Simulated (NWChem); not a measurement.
# Single-point calculation, with input and output: CdSiH₃ClF₂

The run: single-point calculation of CdSiH₃ClF₂. Method and program: SVWN5/STO-3G, RKS (NWChem 7.3.0).

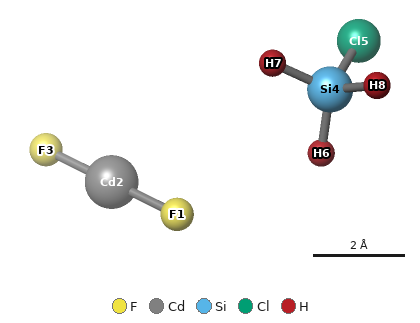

Figure 1. The structure as given in the input (ball-and-stick view, seen at a tilt; atoms are numbered from 1 in the order of the input). Sticks mark near contacts. Bond lengths as drawn: Cd–F 1.92 Å, Cl–Si 2.05 Å and H–Si 1.48 Å.

Input
```
start sp
title "CdClF2H3Si SVWN5"
memory total 2200 mb

geometry units angstroms noautosym nocenter noautoz
  F        1.462330       0.874670       0.888000
  Cd      -0.000070       0.000070       0.000000
  F       -1.462270      -0.874730      -0.888000
  Si       1.365460       1.648110       5.486060
  Cl      -0.442220       2.559080       5.831610
  H        1.959890       2.231760       4.261800
  H        1.134080       0.196700       5.306080
  H        2.244770       1.889910       6.652650
end

basis spherical bse
  * library STO-3G
end

dft
  xc slater vwn_5
  grid fine
  convergence energy 1e-08
  maxiter 100
  mulliken
  noprint "final vectors analysis"
end

task dft energy
```

Run on 1 thread of AMD EPYC (Zen 4), 64 GiB of memory available, shared host.

Launch command:
```bash
nwchem sp.nw > sp.out
```

The program's output
```
Northwest Computational Chemistry Package (NWChem) 7.3.0
             --------------------------------------------------------

           Job information
           ---------------

    nwchem branch   = 7.3.0
    use scalapack   = T
    input           = sp.nw
    prefix          = sp.
    data base       = ./sp.db
    status          = startup
    nproc           =        1

           Memory information
           ------------------

    heap     =     72089594 doubles =      550.0 Mbytes
    stack    =     72089599 doubles =      550.0 Mbytes
    global   =    144179200 doubles =     1100.0 Mbytes (distinct from heap & stack)
    total    =    288358393 doubles =     2200.0 Mbytes
    verify   = yes
    hardfail = no

           Directory information
           ---------------------

  0 permanent = .
  0 scratch   = .

                                NWChem Input Module
                                -------------------

                                 CdClF2H3Si SVWN5
                                 ----------------

 Scaling coordinates for geometry "geometry" by  1.889725989
 (inverse scale =  0.529177249)

                             Geometry "geometry" -> ""
                             -------------------------

 Output coordinates in angstroms (scale by  1.889725989 to convert to a.u.)

  No.       Tag          Charge          X              Y              Z
 ---- ---------------- ---------- -------------- -------------- --------------
    1 F                    9.0000     1.46233000     0.87467000     0.88800000
    2 Cd                  48.0000    -0.00007000     0.00007000     0.00000000
    3 F                    9.0000    -1.46227000    -0.87473000    -0.88800000
    4 Si                  14.0000     1.36546000     1.64811000     5.48606000
    5 Cl                  17.0000    -0.44222000     2.55908000     5.83161000
    6 H                    1.0000     1.95989000     2.23176000     4.26180000
    7 H                    1.0000     1.13408000     0.19670000     5.30608000
    8 H                    1.0000     2.24477000     1.88991000     6.65265000

      Atomic Mass
      -----------

      F                 18.998400
      Cd               113.903600
      Si                27.976930
      Cl                34.968850
      H                  1.007825

 Effective nuclear repulsion energy (a.u.)     530.1111500542

            Nuclear Dipole moment (a.u.)
            ----------------------------
        X                 Y               Z
 ---------------- ---------------- ----------------
    32.0017915207   133.9798529397   363.1349238147

            XYZ format geometry
            -------------------
     8
 geometry
 F                     1.46233000     0.87467000     0.88800000
 Cd                   -0.00007000     0.00007000     0.00000000
 F                    -1.46227000    -0.87473000    -0.88800000
 Si                    1.36546000     1.64811000     5.48606000
 Cl                   -0.44222000     2.55908000     5.83161000
 H                     1.95989000     2.23176000     4.26180000
 H                     1.13408000     0.19670000     5.30608000
 H                     2.24477000     1.88991000     6.65265000

 ==============================================================================
                                internuclear distances
 ------------------------------------------------------------------------------
       center one      |      center two      | atomic units |  angstroms
 ------------------------------------------------------------------------------
    2 Cd               |   1 F                |     3.63107  |     1.92148
    3 F                |   2 Cd               |     3.63095  |     1.92142
    5 Cl               |   4 Si               |     3.88061  |     2.05353
    6 H                |   4 Si               |     2.79833  |     1.48081
    7 H                |   4 Si               |     2.79815  |     1.48072
    8 H                |   4 Si               |     2.79819  |     1.48074
 ------------------------------------------------------------------------------
                         number of included internuclear distances:          6
 ==============================================================================

 ==============================================================================
                                 internuclear angles
 ------------------------------------------------------------------------------
        center 1       |       center 2       |       center 3       |  degrees
 ------------------------------------------------------------------------------
    1 F                |   2 Cd               |   3 F                |   179.99
    5 Cl               |   4 Si               |   6 H                |   108.52
    5 Cl               |   4 Si               |   7 H                |   108.53
    5 Cl               |   4 Si               |   8 H                |   108.53
    6 H                |   4 Si               |   7 H                |   110.40
    6 H                |   4 Si               |   8 H                |   110.40
    7 H                |   4 Si               |   8 H                |   110.40
 ------------------------------------------------------------------------------
                            number of included internuclear angles:          7
 ==============================================================================

 Summary of "ao basis" -> "" (spherical)
 ------------------------------------------------------------------------------
       Tag                 Description            Shells   Functions and Types
 ---------------- ------------------------------  ------  ---------------------
 *                           STO-3G                   on all atoms

                                 NWChem DFT Module
                                 -----------------

                                 CdClF2H3Si SVWN5

                      Basis "ao basis" -> "ao basis" (spherical)
                      -----
  [basis functions not shown]

 Summary of "ao basis" -> "ao basis" (spherical)
 ------------------------------------------------------------------------------
       Tag                 Description            Shells   Functions and Types
 ---------------- ------------------------------  ------  ---------------------
 F                           STO-3G                  3        5   2s1p
 Cd                          STO-3G                 11       27   5s4p2d
 Si                          STO-3G                  5        9   3s2p
 Cl                          STO-3G                  5        9   3s2p
 H                           STO-3G                  1        1   1s

 Summary of "ao basis" -> "ao basis" (spherical)
 ------------------------------------------------------------------------------
       Tag                 Description            Shells   Functions and Types
 ---------------- ------------------------------  ------  ---------------------
 F                           STO-3G                  3        5   2s1p
 Cd                          STO-3G                 11       27   5s4p2d
 Si                          STO-3G                  5        9   3s2p
 Cl                          STO-3G                  5        9   3s2p
 H                           STO-3G                  1        1   1s

  Caching 1-el integrals
  itol2e modified to match energy
  convergence criterion.
  tol_rho modified to match energy
  convergence criterion.

            General Information
            -------------------
          SCF calculation type: DFT
          Wavefunction type:  closed shell.
          No. of atoms     :     8
          No. of electrons :   100
           Alpha electrons :    50
            Beta electrons :    50
          Charge           :     0
          Spin multiplicity:     1
          Use of symmetry is: off; symmetry adaption is: off
          Maximum number of iterations: 100
          AO basis - number of functions:    58
                     number of shells:    30
          Convergence on energy requested:  1.00D-08
          Convergence on density requested:  1.00D-05
          Convergence on gradient requested:  5.00D-04

              XC Information
              --------------
                        Slater Exchange Functional  1.000 local
                      VWN V Correlation Functional  1.000 local

             Grid Information
             ----------------
          Grid used for XC integration:  fine
          Radial quadrature: Mura-Knowles
          Angular quadrature: Lebedev.
          Tag              B.-S. Rad. Rad. Pts. Rad. Cut. Ang. Pts.
          ---              ---------- --------- --------- ---------
          F                   0.50       70          11.0       590
          Cd                  1.55      141          13.0       974
          Si                  1.10      123          14.0       770
          Cl                  1.00      123          14.0       770
          H                   0.35       60          13.0       590
          Grid pruning is: on
          Number of quadrature shells:   707
          Spatial weights used:  Erf1

          Convergence Information
          -----------------------
          Convergence aids based upon iterative change in
          total energy or number of iterations.
          Levelshifting, if invoked, occurs when the
          HOMO/LUMO gap drops below (HL_TOL):  1.00D-02
          DIIS, if invoked, will attempt to extrapolate
          using up to (NFOCK): 10 stored Fock matrices.

                    Damping( 0%)  Levelshifting(0.5)       DIIS
                  --------------- ------------------- ---------------
          dE  on:    start            ASAP                start
          dE off:    2 iters        100 iters           100 iters

      Screening Tolerance Information
      -------------------------------
          Density screening/tol_rho:  1.00D-11
          AO Gaussian exp screening on grid/accAOfunc:  18
          CD Gaussian exp screening on grid/accCDfunc:  20
          XC Gaussian exp screening on grid/accXCfunc:  20
          Schwarz screening/accCoul:  1.00D-09

      Superposition of Atomic Density Guess
      -------------------------------------

 Sum of atomic energies:       -6348.93785884

      Non-variational initial energy
      ------------------------------

 Total energy =   -6348.343939
 1-e energy   =   -9869.850893
 2-e energy   =    2991.395804
 HOMO         =      -0.227578
 LUMO         =       0.106602

   Time after variat. SCF:      0.2

     ---------------------------------------------
      Total Density - Mulliken Population Analysis
     ---------------------------------------------

    Atom       Charge   Shell Charges
 -----------   ------   -------------------------------------------------------
    1 F    9     9.66   2.00  1.96  5.70
    2 Cd  48    46.69   2.00  2.00  6.00  2.00  5.99  1.99  5.83  0.63  0.43 10.00  9.82
    3 F    9     9.66   2.00  1.96  5.70
    4 Si  14    12.84   2.00  1.99  5.87  1.22  1.77
    5 Cl  17    17.61   2.00  2.00  5.99  1.96  5.65
    6 H    1     1.18   1.18
    7 H    1     1.18   1.18
    8 H    1     1.18   1.18
   Time prior to 1st pass:      0.2

 Grid_pts file          = ./sp.gridpts.0
 Record size in doubles =  12289        No. of grid_pts per rec  =   3070
 Max. records in memory =    248        Max. recs in file   = *********

 Grid integrated density:     100.000065794254
 Requested integration accuracy:   0.10E-06

           Memory utilization after 1st SCF pass:
           Heap Space remaining (MW):       35.48            35484242
          Stack Space remaining (MW):       72.09            72089076

   convergence    iter        energy       DeltaE   RMS-Dens  Diis-err    time
 ---------------- ----- ----------------- --------- --------- ---------  ------
 d= 0,ls=0.0,diis     1  -6343.6677374729 -6.87D+03  1.22D-01  1.19D+00     0.7
 Grid integrated density:     100.000127657831
 Requested integration accuracy:   0.10E-06
 d= 0,ls=0.5,diis     2  -6336.8617101471  6.81D+00  2.31D-02  2.65D+01     1.1
 Grid integrated density:     100.000115150317
 Requested integration accuracy:   0.10E-06
 d= 0,ls=0.5,diis     3  -6339.4729758584 -2.61D+00  1.45D-02  1.80D+01     1.4
 Grid integrated density:     100.000107155453
 Requested integration accuracy:   0.10E-06
 d= 0,ls=0.5,diis     4  -6340.7617062873 -1.29D+00  9.48D-02  1.06D+01     1.7
 Grid integrated density:     100.000087341183
 Requested integration accuracy:   0.10E-06
 d= 0,ls=0.5,diis     5  -6343.8961686013 -3.13D+00  9.09D-03  5.56D-01     2.1
 Grid integrated density:     100.000082772653
 Requested integration accuracy:   0.10E-06
 d= 0,ls=0.5,diis     6  -6343.9956536237 -9.95D-02  3.94D-03  5.19D-02     2.4
 Grid integrated density:     100.000081297575
 Requested integration accuracy:   0.10E-06
  Resetting Diis
 d= 0,ls=0.5,diis     7  -6344.0081344095 -1.25D-02  1.80D-03  7.24D-03     2.7
 Grid integrated density:     100.000079791907
 Requested integration accuracy:   0.10E-06
 d= 0,ls=0.5,diis     8  -6344.0098012940 -1.67D-03  1.38D-03  3.66D-03     3.1
 Grid integrated density:     100.000080201493
 Requested integration accuracy:   0.10E-06
 d= 0,ls=0.5,diis     9  -6344.0106072694 -8.06D-04  4.67D-04  4.96D-04     3.4
 Grid integrated density:     100.000080102414
 Requested integration accuracy:   0.10E-06
 d= 0,ls=0.5,diis    10  -6344.0107608391 -1.54D-04  2.15D-04  6.96D-05     3.8
 Grid integrated density:     100.000080082102
 Requested integration accuracy:   0.10E-06
 d= 0,ls=0.5,diis    11  -6344.0107929519 -3.21D-05  1.25D-04  2.60D-05     4.1
 Grid integrated density:     100.000080084356
 Requested integration accuracy:   0.10E-06
 d= 0,ls=0.5,diis    12  -6344.0108047497 -1.18D-05  7.90D-05  1.11D-05     4.5
 Grid integrated density:     100.000080080091
 Requested integration accuracy:   0.10E-06
 d= 0,ls=0.5,diis    13  -6344.0108094762 -4.73D-06  5.11D-05  5.60D-06     4.8
 Grid integrated density:     100.000080077868
 Requested integration accuracy:   0.10E-06
 d= 0,ls=0.5,diis    14  -6344.0108115867 -2.11D-06  3.34D-05  2.84D-06     5.2
 Grid integrated density:     100.000080076243
 Requested integration accuracy:   0.10E-06
 d= 0,ls=0.5,diis    15  -6344.0108125654 -9.79D-07  2.22D-05  1.34D-06     5.5
 Grid integrated density:     100.000080074665
 Requested integration accuracy:   0.10E-06
 d= 0,ls=0.5,diis    16  -6344.0108130053 -4.40D-07  1.49D-05  6.30D-07     5.9
 Grid integrated density:     100.000080073804
 Requested integration accuracy:   0.10E-06
 d= 0,ls=0.5,diis    17  -6344.0108132040 -1.99D-07  9.98D-06  3.02D-07     6.2
 Grid integrated density:     100.000080073107
 Requested integration accuracy:   0.10E-06
 d= 0,ls=0.5,diis    18  -6344.0108132956 -9.16D-08  6.72D-06  1.43D-07     6.6
 Grid integrated density:     100.000080072677
 Requested integration accuracy:   0.10E-06
 d= 0,ls=0.5,diis    19  -6344.0108133374 -4.19D-08  4.56D-06  6.88D-08     6.9
 Grid integrated density:     100.000080072423
 Requested integration accuracy:   0.10E-06
 d= 0,ls=0.5,diis    20  -6344.0108133570 -1.96D-08  3.10D-06  3.27D-08     7.3
 Grid integrated density:     100.000080072266
 Requested integration accuracy:   0.10E-06
 d= 0,ls=0.5,diis    21  -6344.0108133660 -9.02D-09  2.11D-06  1.57D-08     7.6
 Grid integrated density:     100.000080072175
 Requested integration accuracy:   0.10E-06

         Total DFT energy =    -6344.010813370266
      One electron energy =    -9857.219532534225
           Coulomb energy =     3196.166491159841
    Exchange-Corr. energy =     -213.068922050035
 Nuclear repulsion energy =      530.111150054153

 Numeric. integr. density =      100.000080072175

     Total iterative time =      7.7s

     ---------------------------------------------
      Total Density - Mulliken Population Analysis
     ---------------------------------------------

    Atom       Charge   Shell Charges
 -----------   ------   -------------------------------------------------------
    1 F    9     9.14   2.00  1.96  5.18
    2 Cd  48    47.73   2.00  2.00  6.00  2.00  5.99  1.99  5.86  1.22  1.08  9.99  9.60
    3 F    9     9.14   2.00  1.96  5.17
    4 Si  14    13.50   2.00  1.98  5.86  1.30  2.35
    5 Cl  17    17.33   2.00  2.00  5.99  1.99  5.35
    6 H    1     1.06   1.06
    7 H    1     1.06   1.06
    8 H    1     1.06   1.06

     -------------------------------------------
      Total Density - Lowdin Population Analysis
     -------------------------------------------

    Atom       Charge   Shell Charges
 -----------   ------   -------------------------------------------------------
    1 F    9     9.09   2.00  1.91  5.17
    2 Cd  48    47.83   2.00  2.00  6.00  2.00  5.98  1.98  5.77  1.24  1.27  9.99  9.61
    3 F    9     9.08   2.00  1.91  5.17
    4 Si  14    13.48   2.00  1.98  5.82  1.19  2.50
    5 Cl  17    17.27   2.00  2.00  5.98  1.94  5.36
    6 H    1     1.08   1.08
    7 H    1     1.08   1.08
    8 H    1     1.08   1.08

 center of mass
 --------------
 x =   0.24382627 y =   1.21393110 z =   3.24182384

 moments of inertia (a.u.)
 ------------------
        6299.786250070634        -224.398040517962        -535.815650877762
        -224.398040517962        5921.413972048674       -2098.158458070678
        -535.815650877762       -2098.158458070678        1427.329738865894

     Multipole analysis of the density
     ---------------------------------

     L   x y z        total         alpha         beta         nuclear
     -   - - -        -----         -----         ----         -------
     0   0 0 0     -0.000000    -50.000000    -50.000000    100.000000

     1   1 0 0      0.874446    -15.563673    -15.563673     32.001792
     1   0 1 0     -0.444441    -67.212147    -67.212147    133.979853
     1   0 0 1     -0.183477   -181.659201   -181.659201    363.134924

     2   2 0 0    -39.603583   -159.222054   -159.222054    278.840526
     2   1 1 0      1.639354    -77.976423    -77.976423    157.592200
     2   1 0 1      7.679565   -199.194257   -199.194257    406.068079
     2   0 2 0    -42.608562   -327.919210   -327.919210    613.229859
     2   0 1 1     -6.491274   -748.513226   -748.513226   1490.535178
     2   0 0 2    -42.753549  -1993.060312  -1993.060312   3943.367075

 Task  times  cpu:        8.0s     wall:        8.0s
 Total times  cpu:        8.0s     wall:        8.0s
```

Summary

| quantity | value |
| --- | --- |
| outcome | converged |
| total energy | −6344.010813 hartree |
| basis functions | 58 |
| dipole moment | 2.54 D |
| wall time | 8.7 s |
| peak memory | 0.12 GiB |

The record of the run, not the program, notes: grid integrates the density poorly.
